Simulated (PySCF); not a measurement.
**doublet C3HN− at 5 levels**

Wanted: a comparison of 5 runs (U-revPBE/def2-SVPD, UBLYP/def2-SVPD, UPBE/def2-SVPD, UTPSS/def2-SVPD, UCCSD(T)/def2-SVPD) of doublet C3HN−. The job is set up through a Python script.

Program for the calculation: PySCF 2.14.0.

3 further runs of the same task are left out: 3 set aside as unsound or not needed.

**1. Starting point**

C3HN−: 5 atoms, total charge -1, spin state doublet. SMILES of the parent species: `C#CC#N`. Geometry: relaxed at PBE0-D4/def2-TZVP. That shape belongs to the parent species and isn't relaxed for this state.

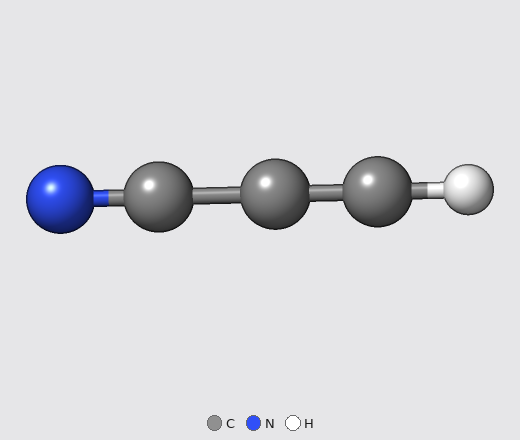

The structure, seen from a chosen angle (carbon grey, nitrogen blue, hydrogen white).

**2. The energy at U-revPBE/def2-SVPD (run 1)**

calc.py reads:

```python
from pyscf import gto, dft

mol = gto.M(
    atom='''
C   -0.137800   1.253000   0.148800
C   -0.000300   0.068900   0.002100
C    0.157500  -1.280600  -0.165000
N    0.291100  -2.418400  -0.305600
H   -0.260600   2.303500   0.278300
''',
    charge=-1,
    verbose=3,
    spin=1,
    basis='def2-svpd',
    max_memory=1860,
)

mf = dft.UKS(mol, xc='revpbe')
mf.conv_tol = 1e-10
mf.grids.level = 5
mf.kernel()
if not mf.converged:
    mf = mf.newton().run(mf.mo_coeff, mf.mo_occ)

e_tot = mf.e_tot
print('E(%s) = %.9f' % ('REVPBE', e_tot))
```

Started as:

```
$ OMP_NUM_THREADS=1 python calc.py
```

The log of the run:

```text
converged SCF energy = -169.390107132092  <S^2> = 0.75215998  2S+1 = 2.0021588
E(REVPBE) = -169.390107132
```

It took 24 s on 1 thread of Arm Neoverse V2, shared host; peak memory 0.44 GiB.

**3. A single-point energy at UBLYP/def2-SVPD (run 2)**

run.py reads:

```python
from pyscf import gto, dft

molecule = gto.Mole()
molecule.atom = '''
C       -0.137800       1.253000       0.148800
C       -0.000300       0.068900       0.002100
C        0.157500      -1.280600      -0.165000
N        0.291100      -2.418400      -0.305600
H       -0.260600       2.303500       0.278300
'''
molecule.basis = 'def2-svpd'
molecule.verbose = 3
molecule.spin = 1
molecule.charge = -1
molecule.max_memory = 1860
molecule.build()

mf = dft.UKS(molecule)
mf.xc = 'blyp'
mf.grids.level = 5
mf.conv_tol = 1e-10
mf.kernel()
if not mf.converged:
    mf = mf.newton().run(mf.mo_coeff, mf.mo_occ)

etot = mf.e_tot
print(f'total energy: {etot:.8f} hartree')
```

Started as:

```
$ OMP_NUM_THREADS=1 python run.py
```

The log of the run:

```text
converged SCF energy = -169.385693377042  <S^2> = 0.75196516  2S+1 = 2.0019642
total energy: -169.38569338 hartree
```

Run time: 24 s. Hardware: 1 thread of Arm Neoverse V2, shared host; peak memory 0.44 GiB.

Run 3 isn't shown in full; the table further down has it.

**4. A single-point energy at UTPSS/def2-SVPD (run 4)**

run.py reads:

```python
from pyscf import gto, dft

system = gto.M(
    atom='''
C     -0.260404     2.367827     0.281191
C     -0.000567     0.130202     0.003968
C      0.297632    -2.419983    -0.311805
N      0.550099    -4.570114    -0.577500
H     -0.492463     4.352984     0.525911
''',
    charge=-1,
    spin=1,
    max_memory=1860,
    basis='def2-svpd',
    unit='bohr',
    verbose=3,
)

mf = dft.UKS(system)
mf.xc = 'tpss'
mf.grids.level = 5
mf.conv_tol = 1e-10
mf.kernel()
if not mf.converged:
    mf = mf.newton().run(mf.mo_coeff, mf.mo_occ)

e_tot = mf.e_tot
print('E = %.10f Eh' % e_tot)
```

Started as:

```
$ OMP_NUM_THREADS=1 python run.py
```

The log of the run:

```text
converged SCF energy = -169.458539698527  <S^2> = 0.7532868  2S+1 = 2.0032841
E = -169.4585396985 Eh
```

Wall time 60 s (1 thread of Arm Neoverse V2, shared host); peak memory 0.49 GiB.

**5. A single-point energy at UCCSD(T)/def2-SVPD (run 5)**

job.py reads:

```python
from pyscf import gto, cc

mol = gto.M(
    atom=[
    ('C', (-0.137800, 1.253000, 0.148800)),
    ('C', (-0.000300, 0.068900, 0.002100)),
    ('C', (0.157500, -1.280600, -0.165000)),
    ('N', (0.291100, -2.418400, -0.305600)),
    ('H', (-0.260600, 2.303500, 0.278300)),
],
    spin=1,
    charge=-1,
    verbose=3,
    basis='def2-svpd',
    max_memory=1860,
)

mf = mol.UHF()
mf.conv_tol = 1e-10
mf.kernel()
if not mf.converged:
    mf = mf.newton().run(mf.mo_coeff, mf.mo_occ)

mycc = cc.CCSD(mf, frozen=4)
mycc.kernel()
e_t = mycc.ccsd_t()
energy = mycc.e_tot + e_t
print('Final energy', energy)
```

Started as:

```
$ OMP_NUM_THREADS=1 python job.py
```

The log of the run:

```text
converged SCF energy = -168.369596859793  <S^2> = 0.80209493  2S+1 = 2.0514336
E(UCCSD) = -168.9294888224647  E_corr = -0.5598919626715523
UCCSD(T) correction = -0.0281211103729367
Final energy -168.9576099328377
```

Wall time 2.4 min (1 thread of Arm Neoverse V2, shared host); peak memory 2.2 GiB.

**6. The series**

```csv
run,level,integration grid,frozen core orbitals,energy (Eh),HOMO energy (eV),LUMO energy (eV),⟨S²⟩,wall time
1,U-revPBE/def2-SVPD,5,–,-169.390107,3.80,3.99,0.752,24 s
2,UBLYP/def2-SVPD,5,–,-169.385693,3.87,4.04,0.752,24 s
3,UPBE/def2-SVPD,5,–,-169.224322,3.74,3.89,0.752,24 s
4,UTPSS/def2-SVPD,5,–,-169.458540,3.75,4.08,0.753,60 s
5,UCCSD(T)/def2-SVPD,–,4,-168.957610,0.43,6.48,0.802,2.4 min
```

**7. What came out**

| quantity | value |
| --- | --- |
| run 5: total energy | -168.95761 Eh |
| run 5: HOMO energy (Hartree–Fock orbitals) (highest over α and β) | 0.43 eV |
| run 5: LUMO energy (Hartree–Fock orbitals) (lowest over α and β) | 6.48 eV |
| run 5: correlation energy (4 core orbitals frozen) | -588.0 mEh |
| run 5: (T) correction | -28.12 mEh |
| run 5: ⟨S²⟩ of the reference determinant | 0.802 |
| run 5: T1 diagnostic | 0.020 |

What this shows: Totals of different functionals can't be ranked against each other. In runs 1, 2, 3, 4, 5 the HOMO lies above zero, so the outermost electron may be held by the basis alone. All runs together took 4.6 min, the longest 2.4 min.
